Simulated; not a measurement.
# Structure: Mo₂CO₂ MXene monolayer

Mo₂CO₂ MXene monolayer; a = 3.074 Å in the plane. This is the relaxed structure, by PBE with D3(BJ) dispersion.

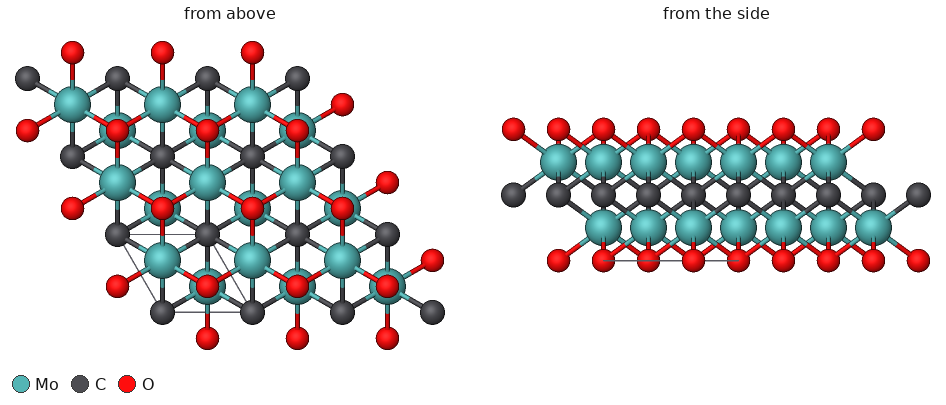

From bottom to top the planes hold O, Mo, C, Mo, O, and the layer measures 4.48 Å from the lowest to the highest nuclei. Each Mo has three C and three O neighbours, 2.10 Å away, at the corners of an octahedron. Seen from above, the upper and lower neighbours of Mo show at different places, turned by about 60°, which tells the octahedron from a prism.

Run time: 1.8 min on 2 threads of Arm Neoverse N1, shared host (cell relaxation, PBE-D3(BJ), Mo2CO2, 5 atoms, k-mesh 12×12×1, cutoff 420 eV).
